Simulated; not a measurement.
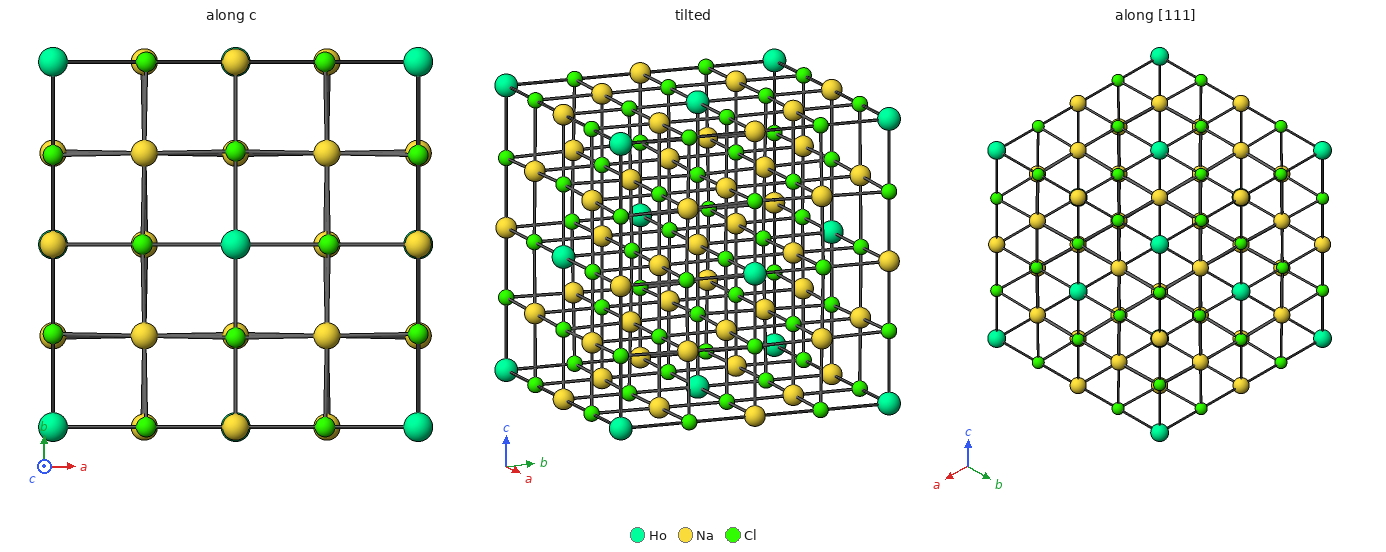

A ball-and-stick rendering, viewed along the c axis, slightly off an axis and along [111]. The outline marks the conventional unit cell. Cell: a = 11.441 Å, b = 11.441 Å, c = 11.441 Å, α = 90.00°, β = 90.00°, γ = 90.00°.

- Chemical formula Na$_{7}$HoCl$_{8}$.
- The atoms follow space group Fm-3m (No. 225); the Bravais lattice is face-centred cubic.
- The cell holds 64 atoms (28 Na, 4 Ho, 32 Cl), Z = 4.
- Ho is linked to six Cl in an octahedral arrangement at about 2.9 Å. Around each Na lie six Cl in an octahedral arrangement at about 2.8 to 2.9 Å. Cl takes two kinds of site: 8c with six Na in an octahedral arrangement at about 2.9 Å; 24e with five Na and one Ho in an octahedral arrangement (about 2.8 to 2.9 Å to Na, 2.9 Å to Ho).
- With all bonds counted the structure is a three-dimensional framework. Leaving out the bonds to Na, what remains is separate HoCl6 groups.

Shown is a known structure type with a point defect put in, as it stood before any relaxation. It was the input of a calculation with the program.

Run time: the run behind this (16 atoms in its input) took 78 s on 2 threads (processor not recorded). The program was a development build.
